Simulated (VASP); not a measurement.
# A VASP study of BaY2 (PBE): structure first, properties next, part 3 of 5

What structure does BaY2 take at this level, and what are its properties? The cell is generated by rule, not measured, and may not be a known phase.

VASP 6.6.1; PBE; plane waves and PAW (Ba_sv, Y_sv); invented cell.

Still holding for the runs below: The k-mesh is coarse for a metal.

So far. Step 4 (Second relaxation): It ends with forces that vanish by symmetry and a pressure of 0.00 GPa. The volume moved by under 0.01 %: the run met its threshold at the first step. Step 5 (Single point with fields (PBE)): In this run the pressure is 0.00 GPa, small enough to go on.

**6. Bands along the symmetry lines (PBE)**

Levels along the symmetry lines show where the bands peak and cross; KPOINTS_OPT computes them in the converged potential.

Input file INCAR:

```
SYSTEM = BaY2
PREC = Accurate
ENCUT = 400
EDIFF = 1E-06
NELM = 100
ISMEAR = 1
SIGMA = 0.2
LREAL = .FALSE.
ALGO = Normal
GGA = PE
NBANDS = 29
LORBIT = 11
LWAVE = .FALSE.
LCHARG = .FALSE.
```

Input file POSCAR:

```
BaY2
1.0
    5.7953314175      0.0000000000      0.0000000000
    0.0000000000      5.7953314175      0.0000000000
    0.0000000000      0.0000000000      3.9847444736
Ba Y
1 2
Direct
    0.5000000000      0.5000000000      0.0000000000
    0.5000000000      0.0000000000      0.5000000000
    0.0000000000      0.5000000000      0.5000000000
```

Input file KPOINTS:

```
Automatic mesh
0
Gamma
4 4 6
0 0 0
```

Input file KPOINTS_OPT:

```
Line mode
16
Line-mode
Reciprocal
  0.00000000   0.00000000   0.00000000 GAMMA
  0.00000000   0.50000000   0.00000000 X

  0.00000000   0.50000000   0.00000000 X
  0.50000000   0.50000000   0.00000000 M

  0.50000000   0.50000000   0.00000000 M
  0.00000000   0.00000000   0.00000000 GAMMA

  0.00000000   0.00000000   0.00000000 GAMMA
  0.00000000   0.00000000   0.50000000 Z

  0.00000000   0.00000000   0.50000000 Z
  0.00000000   0.50000000   0.50000000 R

  0.00000000   0.50000000   0.50000000 R
  0.50000000   0.50000000   0.50000000 A

  0.50000000   0.50000000   0.50000000 A
  0.00000000   0.00000000   0.50000000 Z

  0.00000000   0.50000000   0.00000000 X
  0.00000000   0.50000000   0.50000000 R

  0.50000000   0.50000000   0.00000000 M
  0.50000000   0.50000000   0.50000000 A
```

PAW data sets: Ba_sv and Y_sv (PBE family, release 64).

Command:

```sh
$ mpirun -np 1 vasp_std
```

The log of the run:

```text
[... set-up lines as in an earlier step ...]
 entering main loop
       N       E                     dE             d eps       ncg     rms          rms(c)
DAV:   1     0.161603321705E+03    0.16160E+03   -0.12721E+04  1424   0.818E+02
DAV:   2     0.197988491620E+01   -0.15962E+03   -0.15113E+03  1736   0.219E+02
DAV:   3    -0.136376851723E+02   -0.15618E+02   -0.15167E+02  2454   0.448E+01
DAV:   4    -0.143288866988E+02   -0.69120E+00   -0.68700E+00  1916   0.950E+00
DAV:   5    -0.143577451685E+02   -0.28858E-01   -0.28846E-01  2088   0.160E+00    0.209E+01
DAV:   6    -0.121181041132E+02    0.22396E+01   -0.27946E+00  1741   0.628E+00    0.133E+01
DAV:   7    -0.120806471393E+02    0.37457E-01   -0.10922E+00  2006   0.349E+00    0.640E+00
DAV:   8    -0.120915293698E+02   -0.10882E-01   -0.23573E-01  1961   0.191E+00    0.120E+00
DAV:   9    -0.120829331180E+02    0.85963E-02   -0.21024E-02  1791   0.554E-01    0.401E-01
DAV:  10    -0.120824899218E+02    0.44320E-03   -0.44614E-03  1938   0.320E-01    0.230E-01
DAV:  11    -0.120824334745E+02    0.56447E-04   -0.33952E-04  1775   0.880E-02    0.757E-02
DAV:  12    -0.120824209910E+02    0.12484E-04   -0.67514E-05  1678   0.416E-02    0.174E-02
DAV:  13    -0.120824242775E+02   -0.32865E-05   -0.11696E-05  2025   0.141E-02    0.150E-02
DAV:  14    -0.120824235930E+02    0.68448E-06   -0.66826E-07  1159   0.387E-03
   1 F= -.12082424E+02 E0= -.12081881E+02  d E =-.162744E-02
 Start KPOINTS_OPT (optional k-point list driver)
k-point batch [1-24\144]
       N       E                     dE             ncg
DAV:   1    -0.868658450085E+04   -0.15613E+05     1432
DAV:   2    -0.125737126745E+05   -0.38871E+04     1742
DAV:   3    -0.129659058579E+05   -0.39219E+03     2550
DAV:   4    -0.129810043532E+05   -0.15098E+02     1821
DAV:   5    -0.129817160358E+05   -0.71168E+00     2113
DAV:   6    -0.129817207225E+05   -0.46867E-02     1807
DAV:   7    -0.129817208895E+05   -0.16706E-03     2089
DAV:   8    -0.129817208908E+05   -0.12457E-05     1458
DAV:   9    -0.129817208908E+05   -0.68334E-07     1123
[...]
k-point batch [121-144\144]
       N       E                     dE             ncg
DAV:   1    -0.855731494360E+04   -0.26334E+05     1424
DAV:   2    -0.124553375087E+05   -0.38980E+04     1712
DAV:   3    -0.128576671255E+05   -0.40233E+03     2449
DAV:   4    -0.128745632686E+05   -0.16896E+02     1892
DAV:   5    -0.128751490013E+05   -0.58573E+00     2061
DAV:   6    -0.128751574208E+05   -0.84194E-02     1886
DAV:   7    -0.128751576175E+05   -0.19675E-03     2050
DAV:   8    -0.128751576206E+05   -0.30631E-05     1630
DAV:   9    -0.128751576207E+05   -0.83330E-07     1103
```

Wall time 5.3 min (1 MPI rank of AMD EPYC 7R43, shared host); peak memory 0.22 GiB.

From OUTCAR (step 6):

```text
   k-points           NKPTS =     24   k-points in BZ     NKDIM =     24   number of bands    NBANDS=     29

   NELECT =      32.0000    total number of electrons

 E-fermi :   1.9592

 k-point     1 :       0.0000    0.0000    0.0000
  band No.  band energies     occupation
    ...
     13      -1.5674      2.00000
     14       0.4365      2.00000
     15       0.4379      2.00000
     16       1.1032      2.00000
     17       1.9064      1.42990
     18       2.7289     -0.00000
     19       2.7289     -0.00000
     20       3.8822     -0.00000
     21       3.8822     -0.00000
     22       4.0140     -0.00000
    ...

  Total        0.0025801      0.0025801     -0.0162208      0.0000000      0.0000000      0.0000000
  in kB        0.0308883      0.0308883     -0.1941900      0.0000000      0.0000000      0.0000000
  external PRESSURE =      -0.0441378 kB  Pullay stress =       0.0000000 kB

  FREE ENERGIE OF THE ION-ELECTRON SYSTEM (eV)
  ---------------------------------------------------
  free  energy   TOTEN  =       -12.0824235930 eV

  energy  without entropy=      -12.0807961573  energy(sigma->0) =      -12.08188111

[... 9 parts as in an earlier step ...]

[... 8 further parts left out ...]
```

This step gave:

```yaml
bands: 29
pressure: -0.004414 GPa
```

Electronic bands along the path, in eV, zero at the Fermi level; # counts the bands kept:

```
    point     #1     #2     #3     #4     #5    #6    #7    #8
        Γ  -3.53  -1.52  -1.52  -0.86  -0.05  0.77  0.77  1.92
        X  -2.50  -1.77  -1.04  -0.45   0.11  0.73  0.91  1.07
        M  -1.27  -1.27  -0.91  -0.65   0.03  0.03  1.77  1.77
        Γ  -3.53  -1.52  -1.52  -0.86  -0.05  0.77  0.77  1.92
        Z  -1.10  -0.57   0.12   0.52   0.52  0.58  0.58  0.83
        R  -1.44  -0.49  -0.22  -0.02   0.14  0.45  0.57  0.79
        A  -1.68  -1.68  -1.05  -0.57  -0.01  1.42  1.42  1.66
        Z  -1.10  -0.57   0.12   0.52   0.52  0.58  0.58  0.83
jump to X  -2.50  -1.77  -1.04  -0.45   0.11  0.73  0.91  1.07
        R  -1.44  -0.49  -0.22  -0.02   0.14  0.45  0.57  0.79
jump to M  -1.27  -1.27  -0.91  -0.65   0.03  0.03  1.77  1.77
        A  -1.68  -1.68  -1.05  -0.57  -0.01  1.42  1.42  1.66
```

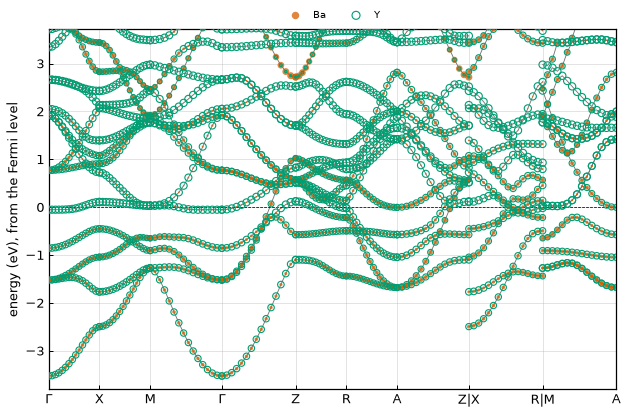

Electronic bands along the path; dots are coloured as in the legend, and their area grows with the weight.

There is no gap at this level.

Of the bands kept, 3 cross the Fermi level on this path.

**7. Density of states (PBE)**

A density of states needs more k-points than a total energy; ISMEAR = -5 takes tetrahedra, and LORBIT projects the states on the PAW spheres. The mesh is finer than in the run before.

INCAR: that of step 6 with these lines changed.

```diff
@@ -5,3 +5,3 @@
 NELM = 100
-ISMEAR = 1
+ISMEAR = -5
 SIGMA = 0.2
@@ -14 +14,2 @@
 LCHARG = .FALSE.
+NEDOS = 2001
```

POSCAR is that of step 6.

Input file KPOINTS:

```
Automatic mesh
0
Gamma
6 6 8
0 0 0
```

Command:

```sh
$ mpirun -np 1 vasp_std
```

The log of the run:

```text
[... set-up lines as in an earlier step ...]
 entering main loop
       N       E                     dE             d eps       ncg     rms          rms(c)
DAV:   1     0.164501803667E+03    0.16450E+03   -0.12621E+04  2932   0.822E+02
DAV:   2     0.104642880636E+01   -0.16346E+03   -0.15476E+03  3634   0.220E+02
DAV:   3    -0.136665059950E+02   -0.14713E+02   -0.14268E+02  4891   0.448E+01
DAV:   4    -0.143366176940E+02   -0.67011E+00   -0.66579E+00  4088   0.915E+00
DAV:   5    -0.143623735810E+02   -0.25756E-01   -0.25853E-01  4220   0.151E+00    0.207E+01
DAV:   6    -0.121197579974E+02    0.22426E+01   -0.27072E+00  3697   0.629E+00    0.130E+01
DAV:   7    -0.120766857981E+02    0.43072E-01   -0.10698E+00  4207   0.345E+00    0.675E+00
DAV:   8    -0.120876083457E+02   -0.10923E-01   -0.21163E-01  4229   0.181E+00    0.178E+00
DAV:   9    -0.120821807231E+02    0.54276E-02   -0.14913E-02  3668   0.491E-01    0.417E-01
DAV:  10    -0.120819655211E+02    0.21520E-03   -0.65231E-03  3429   0.413E-01    0.196E-01
DAV:  11    -0.120818855056E+02    0.80015E-04   -0.84707E-04  3331   0.162E-01    0.677E-02
DAV:  12    -0.120819065368E+02   -0.21031E-04   -0.92406E-05  4268   0.444E-02    0.305E-02
DAV:  13    -0.120819048589E+02    0.16779E-05   -0.77410E-06  4061   0.130E-02    0.112E-02
DAV:  14    -0.120819036064E+02    0.12525E-05   -0.53711E-07  2127   0.376E-03    0.433E-03
DAV:  15    -0.120819030446E+02    0.56179E-06   -0.97402E-08  2030   0.164E-03
   1 F= -.12081903E+02 E0= -.12081903E+02  d E =0.000000E+00
 -----------------------------------------------------------------------------
|                                                                             |
|           W    W    AA    RRRRR   N    N  II  N    N   GGGG   !!!           |
|           W    W   A  A   R    R  NN   N  II  NN   N  G    G  !!!           |
|           W    W  A    A  R    R  N N  N  II  N N  N  G       !!!           |
|           W WW W  AAAAAA  RRRRR   N  N N  II  N  N N  G  GGG   !            |
|           WW  WW  A    A  R   R   N   NN  II  N   NN  G    G                |
|           W    W  A    A  R    R  N    N  II  N    N   GGGG   !!!           |
|                                                                             |
|     Tetrahedron method does not include variations of the Fermi             |
|     occupations, so forces and stress will be inaccurate. We suggest        |
|     using a different smearing scheme ISMEAR = 1 or 2 for metals in         |
|     relaxations.                                                            |
|                                                                             |
 -----------------------------------------------------------------------------
```

Run time: 2.5 min. Hardware: 1 MPI rank; peak memory 0.25 GiB.

From OUTCAR (step 7):

```text
   k-points           NKPTS =     50   k-points in BZ     NKDIM =     50   number of bands    NBANDS=     29

   NELECT =      32.0000    total number of electrons

 E-fermi :   1.9762

 k-point     1 :       0.0000    0.0000    0.0000
  band No.  band energies     occupation
    ...
     13      -1.5691      2.00000
     14       0.4354      2.00000
     15       0.4370      2.00000
     16       1.1017      2.00000
     17       1.9025      2.29461
     18       2.7271      0.00000
     19       2.7271      0.00000
     20       3.8807      0.00000
     21       3.8807      0.00000
     22       4.0102      0.00000
    ...

  Total       -0.0270080     -0.0270080      0.1191519      0.0000000      0.0000000      0.0000000
  in kB       -0.3233297     -0.3233297      1.4264431      0.0000000      0.0000000      0.0000000
  external PRESSURE =       0.2599279 kB  Pullay stress =       0.0000000 kB

  FREE ENERGIE OF THE ION-ELECTRON SYSTEM (eV)
  ---------------------------------------------------
  free  energy   TOTEN  =       -12.0819030446 eV

  energy  without entropy=      -12.0819030446  energy(sigma->0) =      -12.08190304

[... 7 parts as in an earlier step ...]

[... 10 further parts left out ...]
```

With tetrahedra the forces and stress of a metal are not exact derivatives of the energy.

This step gave:

```yaml
scf_cycles: 15
irreducible_k_points: 50
fermi_energy: 1.976 eV
pressure: 0.02599 GPa
dos_at_the_fermi_level: 4.460 states/eV/cell
```

The density of states has structure finer than the step of the table below, so its rows give means over 1 eV, whole bins alone (the curve runs from -12.0 to 2.45 eV). Peaks (eV: height): total -0.6: 6.47, 0.2: 8.37, 1.0: 10.4, 1.9: 8.88; Y d 0.2: 3.29, 1.0: 4.67, 1.5: 3.33, 1.9: 5.21; Ba d -0.6: 0.645, 0.2: 0.860, 0.7: 0.688, 1.0: 0.768; Y s -1.5: 0.731.

States under -12.0 eV and over 2.4 eV are left out. The density of states by energy, zero at the Fermi level; means over each step; values in states/eV/cell:

```
energy (eV)   total      Y d     Ba d     Y s
         -4  2.2e-4        0        0  4.2e-5
         -3   0.397  0.00358  0.00197  0.0731
         -2    1.39   0.0919   0.0632   0.227
         -1    4.14    0.861    0.402   0.292
          0    5.25     1.92    0.437  0.0426
          1    6.79     2.95    0.518  0.0559
```

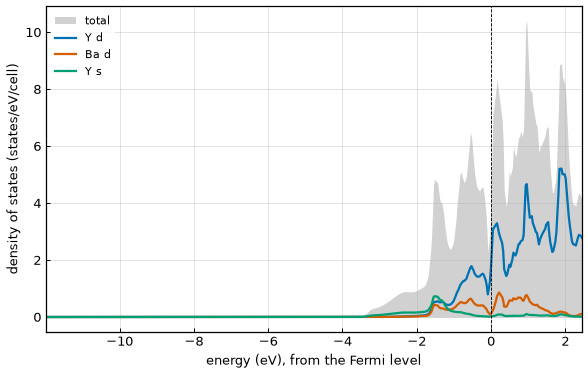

Density of states against energy.

The finer mesh and the other smearing move the Fermi level by +0.02 eV from the 4×4×6 run, a small shift, which tests the Fermi level alone. Of the states within 0.3 eV of the Fermi level, the largest shares in the PAW spheres are Y d 38 % and Ba d 8 %. The rest lies in smaller channels or between the spheres.

**8. Field gradients at the nuclei (PBE)**

Field gradients probe how far the charge around each nucleus departs from cubic symmetry; LASPH keeps the non-spherical terms inside the spheres.

Input file INCAR:

```
SYSTEM = BaY2
PREC = Accurate
ENCUT = 400
EDIFF = 1E-07
NELM = 100
ISMEAR = 1
SIGMA = 0.2
LREAL = .FALSE.
ALGO = Normal
GGA = PE
NBANDS = 22
LORBIT = 11
LWAVE = .FALSE.
LCHARG = .FALSE.
LEFG = .TRUE.
LASPH = .TRUE.
```

POSCAR is that of step 7.

Input file KPOINTS:

```
Automatic mesh
0
Gamma
4 4 6
0 0 0
```

Command:

```sh
$ mpirun -np 1 vasp_std
```

The log of the run:

```text
[... set-up lines as in an earlier step ...]
 entering main loop
       N       E                     dE             d eps       ncg     rms          rms(c)
[... 1 cycle as in an earlier step ...]
DAV:   2     0.742715614153E+00   -0.17119E+03   -0.16507E+03  1372   0.265E+02
[... 1 cycle as in an earlier step ...]
DAV:   4    -0.143354309742E+02   -0.87665E+00   -0.86284E+00  1648   0.118E+01
DAV:   5    -0.143575676113E+02   -0.22137E-01   -0.22133E-01  1550   0.178E+00    0.208E+01
DAV:   6    -0.121284855404E+02    0.22291E+01   -0.66915E+00  1362   0.828E+00    0.140E+01
DAV:   7    -0.120767788702E+02    0.51707E-01   -0.13927E+00  1646   0.437E+00    0.607E+00
DAV:   8    -0.120848406297E+02   -0.80618E-02   -0.25631E-01  1628   0.216E+00    0.668E-01
DAV:   9    -0.120827357298E+02    0.21049E-02   -0.25209E-02  1424   0.634E-01    0.348E-01
DAV:  10    -0.120825058723E+02    0.22986E-03   -0.34851E-03  1478   0.357E-01    0.142E-01
DAV:  11    -0.120825264694E+02   -0.20597E-04   -0.31452E-04  1682   0.967E-02    0.394E-02
DAV:  12    -0.120825172208E+02    0.92486E-05   -0.50951E-05  1486   0.378E-02    0.107E-02
DAV:  13    -0.120825197832E+02   -0.25624E-05   -0.53429E-06  1580   0.146E-02    0.482E-03
DAV:  14    -0.120825197193E+02    0.63915E-07   -0.47004E-07  1398   0.381E-03
ion   1
     0.0000000     0.0000000    -0.0000000     0.1952983    -0.0000000    -0.0000000
     0.0000600     0.0000000    -0.0000000     0.1952983    -0.0000000    -0.0000000
     0.0000826     0.0000000    -0.0000000     0.1952983    -0.0000000    -0.0000000
     0.0001137     0.0000000    -0.0000000     0.1952983    -0.0000000    -0.0000000
     0.0001566     0.0000000    -0.0000000     0.1952983    -0.0000000    -0.0000000

     0.0000000     0.0000000     0.0000000     6.6850155    -0.0000000    -0.0000000
     0.0000600     0.0000000     0.0000000     6.6854153    -0.0000000    -0.0000000
     0.0000826     0.0000000     0.0000000     6.6857095    -0.0000000    -0.0000000
     0.0001137     0.0000000     0.0000000     6.6862268    -0.0000000    -0.0000000
     0.0001566     0.0000000     0.0000000     6.6871256    -0.0000000    -0.0000000

ion   2
     0.0000000     0.0000000    -0.0000000    -0.7578655    -0.0000000     0.7171153
     0.0000519     0.0000000    -0.0000000    -0.7578655    -0.0000000     0.7171153
     0.0000714     0.0000000    -0.0000000    -0.7578655    -0.0000000     0.7171153
     0.0000984     0.0000000    -0.0000000    -0.7578655    -0.0000000     0.7171152
     0.0001355     0.0000000    -0.0000000    -0.7578655    -0.0000000     0.7171150

     0.0000000     0.0000000    -0.0000000     1.2464484    -0.0000000    13.1511708
     0.0000519     0.0000000    -0.0000000     1.2463035    -0.0000000    13.1483890
     0.0000714     0.0000000    -0.0000000     1.2462383    -0.0000000    13.1467806
     0.0000984     0.0000000    -0.0000000     1.2461422    -0.0000000    13.1441426
     0.0001355     0.0000000    -0.0000000     1.2460029    -0.0000000    13.1398346

ion   3
     0.0000000     0.0000000    -0.0000000    -0.7578655     0.0000000    -0.7171153
     0.0000519     0.0000000    -0.0000000    -0.7578655     0.0000000    -0.7171153
     0.0000714     0.0000000    -0.0000000    -0.7578655     0.0000000    -0.7171153
     0.0000984     0.0000000    -0.0000000    -0.7578655     0.0000000    -0.7171152
     0.0001355     0.0000000    -0.0000000    -0.7578655     0.0000000    -0.7171150

     0.0000000     0.0000000     0.0000000     1.2464484     0.0000000   -13.1511708
     0.0000519     0.0000000     0.0000000     1.2463035     0.0000000   -13.1483890
     0.0000714     0.0000000     0.0000000     1.2462383     0.0000000   -13.1467806
     0.0000984     0.0000000     0.0000000     1.2461422     0.0000000   -13.1441426
     0.0001355     0.0000000     0.0000000     1.2460029     0.0000000   -13.1398346

   1 F= -.12082520E+02 E0= -.12081981E+02  d E =-.161759E-02
```

Run time: 63 s. Hardware: 1 MPI rank; peak memory 0.19 GiB.

Parts of OUTCAR (step 8):

```text
   NELECT =      32.0000    total number of electrons

 E-fermi :   1.9591

 k-point     1 :       0.0000    0.0000    0.0000
  band No.  band energies     occupation
    ...
     13      -1.5670      2.00000
     14       0.4363      2.00000
     15       0.4381      2.00000
     16       1.1028      2.00000
     17       1.9063      1.43003
     18       2.7294     -0.00000
     19       2.7294     -0.00000
     20       3.8823     -0.00000
     21       3.8823     -0.00000
     22       4.0142     -0.00000

  Total        0.0024101      0.0024101     -0.0160297      0.0000000      0.0000000      0.0000000
  in kB        0.0288531      0.0288531     -0.1919012      0.0000000      0.0000000      0.0000000
  external PRESSURE =      -0.0447317 kB  Pullay stress =       0.0000000 kB

  FREE ENERGIE OF THE ION-ELECTRON SYSTEM (eV)
  ---------------------------------------------------
  free  energy   TOTEN  =       -12.0825197193 eV

  energy  without entropy=      -12.0809021326  energy(sigma->0) =      -12.08198052

 Electric field gradients after diagonalization (V/A^2)
 (convention: |V_zz| > |V_xx| > |V_yy|)
----------------------------------------------------------------------
 ion       V_xx      V_yy      V_zz     asymmetry (V_yy - V_xx)/ V_zz
----------------------------------------------------------------------
   1       3.995     3.995    -7.989       0.000
   2     -15.000    -1.548    16.548       0.813
   3     -15.000    -1.548    16.548       0.813
----------------------------------------------------------------------

[... 9 parts as in an earlier step ...]

[... 9 further parts left out ...]
```

This step gave:

```
SCF cycles           : 14
bands                : 22
irreducible k-points : 24
Fermi energy         : 1.959 eV
pressure             : -0.004473 GPa
```

Electric field gradients, by row:

```
atom  Vxx (V/Å²)  Vyy (V/Å²)  Vzz (V/Å²)  asymmetry
 Ba1       3.995       3.995      -7.989          0
  Y2         -15      -1.548       16.55      0.813
  Y3         -15      -1.548       16.55      0.813
```

The largest gradient, 16.55 V/Å², sits on Y2 and like sites; the stable nuclei of Y have no quadrupole moment in their ground state, so NMR and NQR don't see it.

(Continued in part 4 of 5.)

[Lines on the potential files, build, host, timing and source positions are cut from VASP's logs without a mark.]

[Logs are printed without paths, hosts, clocks, repeated set-up lines and the standing remarks that a program may print on its own settings, such as how far it seeks lower states.]

[Hosts, paths, dates, database ids (printed as entryN), source tags and the programs' standing remarks are cut or masked in the printed files.]

[A measured line is paired with the nearest computed mode of its activity, which favours agreement.]

[In band tables of VASP the shares of atoms and orbitals are scaled to a sum of 1 inside the atoms' spheres.]
